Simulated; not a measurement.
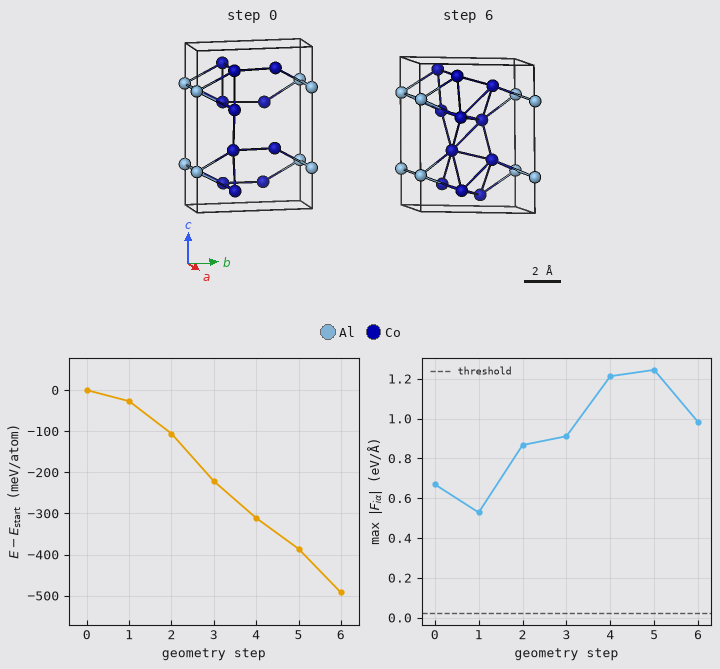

First and last geometry of a relaxation of crystalline AlCo$_{4}$ (a generated structure, set up in P1) (coarse preliminary run), with the history of the run. A ball-and-stick model of the cell of the calculation, seen slightly off an axis.

Level of theory: DFT PBE, scalar-relativistic, plane waves, PAW. Set-up: plane-wave cutoff 420 eV; k-point mesh 8 × 4 × 4; occupations gaussian; smearing width 0.2 eV; collinear spin; cell and atoms relaxed; force threshold 0.025 eV/Å; at most 60 steps.

Read the history and describe the run.

The run was cut off at its time limit before the relaxation converged, so the last structure is only a point on the way. A Co atom moves most relative to the cell: 0.76 Å in a general direction near −a. By element the largest moves are Co 0.76 Å, Al 0.32 Å. The volume changes by −13.2 %, with a 2.336 → 2.477 Å (+6.0 %), b 6.773 → 6.512 Å (−3.8 %), c 9.389 → 8.652 Å (−7.8 %), α 91.1° → 92.5°, β 89.9° → 86.9°, γ 88.3° → 68.0°. Among the contacts that change: Co–Co 4.020 → 2.518 Å, Co–Co 3.978 → 2.525 Å, Al–Co 3.327 → 2.309 Å, Co–Co 3.277 → 2.343 Å. New bonds form: Al–Co (3.28 → 2.37 Å), Al–Co (3.33 → 2.31 Å), Co–Co (3.15 → 2.43 Å), Co–Co (3.24 → 2.40 Å). Among the angles between lasting bonds that change: Co–Co–Co 174.3° → 117.6°, Co–Co–Co 175.2° → 120.1°, Co–Co–Co 173.8° → 118.8°. The space group stays P1 (No. 1). The energy falls by 492 meV per atom in 6 geometry steps. The largest force component goes from 0.67 to 0.98 eV/Å. Pressure: −0.35 GPa at the start and 0.20 GPa at the end. Cost: 9.6 min on 4 threads of Intel(R) Xeon(R) CPU @ 2.80GHz (Skylake/Cascade Lake), on a shared host, peak memory 1.6 GiB.
